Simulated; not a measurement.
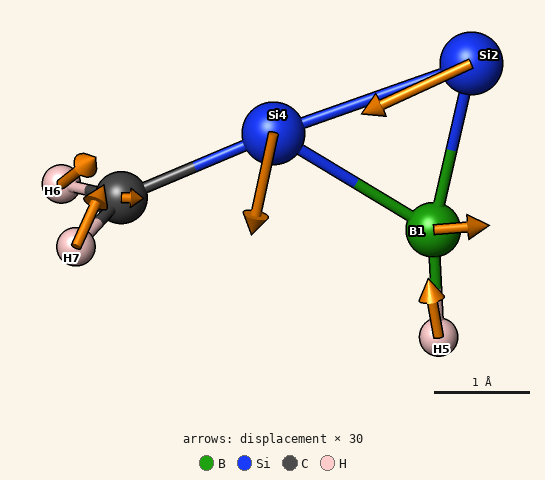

A relaxation of CH$_{3}$BSi$_{2}$. The starting structure is drawn; orange arrows show the displacements, magnified 30 times. The two geometries are superimposed by the best rigid fit.

A ball-and-stick model, seen at a tilt.



Level of theory: RKS PBE0-D4/def2-TZVP.

The input:
```yaml
crystal:
  periodic: [false, false, false]
  atoms:
    - {symbol: B, position_ang: [-1.467328, -0.135195, -1.127606]}
    - {symbol: Si, position_ang: [-1.715119, 1.745260, -1.014451]}
    - {symbol: C, position_ang: [1.191198, -0.157245, 0.872926]}
    - {symbol: Si, position_ang: [-0.068527, 0.735595, 0.064416]}
    - {symbol: H, position_ang: [-1.562018, -1.312038, -1.385862]}
    - {symbol: H, position_ang: [1.070090, -0.530383, 1.904395]}
    - {symbol: H, position_ang: [2.186288, -0.301696, 0.418388]}
basis:
  gaussian: {orbitals: def2-TZVP}
hamiltonian: {xc: pbe0, dispersion: d4}
relax: {f_tol: 0.005, max_steps: 200}
```

Run as
```bash
dft run in.yaml --threads 2 --pin off --events-out ev --progress --plain --max-ram 4352MiB
```

Q: Atoms of which element are displaced furthest, and by how much?

A: Silicon: up to 0.043 Å, against 0.026 Å for hydrogen.

Q: What did the optimiser do to the structure, and how much energy did it gain?

A: The energy falls by 3.92 kJ/mol in 9 geometry steps. The largest force component goes from 0.58 to 0.0031 eV/Å. Si2 moves most after the best rigid fit: 0.043 Å. Largest moves by element: Si 0.043 Å, H 0.026 Å, B 0.020 Å, C 0.008 Å. Some distances before and after: B1–Si2 1.900 → 1.870 Å, C3–Si4 1.743 → 1.714 Å, Si2–Si4 2.212 → 2.190 Å, B1–H5 1.209 → 1.186 Å. Bond angles that change, for instance: Si2–B1–H5 165.1° → 167.8°, Si4–B1–H5 126.6° → 124.1°, B1–Si4–C3 123.3° → 125.7°.

The PBE0-D4/def2-TZVP run behind this (7 atoms in its input) took 57 s on 2 threads of Arm Neoverse N1. The host was shared, so the time is rough. The program was a development build.
